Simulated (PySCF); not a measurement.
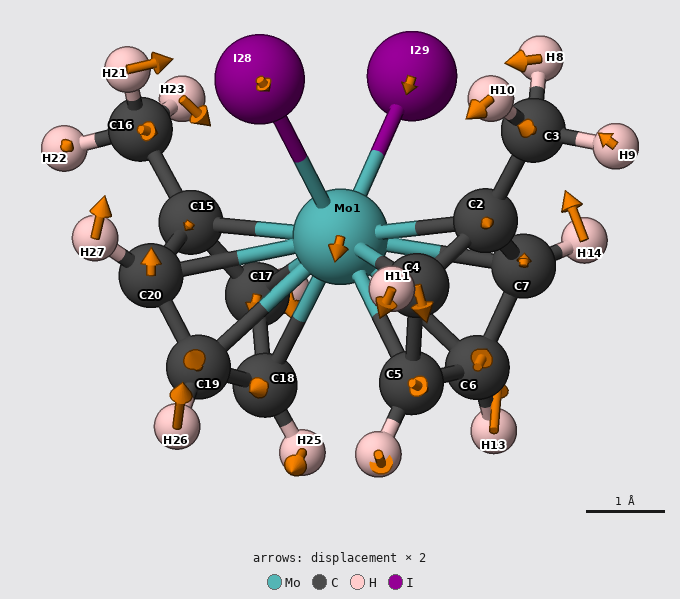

A relaxation of C$_{12}$H$_{14}$I$_{2}$Mo. The starting structure is drawn; orange arrows show the displacements, magnified 2 times. The two geometries are superimposed by the best rigid fit.

A ball-and-stick model, seen at a tilt.

The start comes from GFN2-xTB. Its atoms were then displaced at random by about 0.03 Å.

Level of theory: PySCF 2.14.0, density-fitted response routines, PBE0-D3(BJ)/def2-SVP geometry optimisation, gas phase. 

Question: What did the optimiser do to the structure, and how much energy did it gain?

Answer: After 25 geometry steps the energy has fallen by 1.900 eV. An H atom moves most after the best rigid fit: 0.49 Å. By element the largest moves are H 0.49 Å, C 0.27 Å, Mo 0.18 Å, I 0.13 Å. Near-neighbour distances that change, for instance: C–Mo 2.476 → 2.325 Å, C–Mo 2.365 → 2.247 Å, C–Mo 2.427 → 2.325 Å, C–C 1.518 → 1.421 Å. Among the angles between lasting bonds that change: Mo–C–H 134.8° → 122.4°, Mo–C–H 132.4° → 121.3°, H–C–H 98.4° → 108.9°. Cost: 18 min on 2 threads of AMD EPYC 9R45 96-Core Processor, with other jobs on the host.
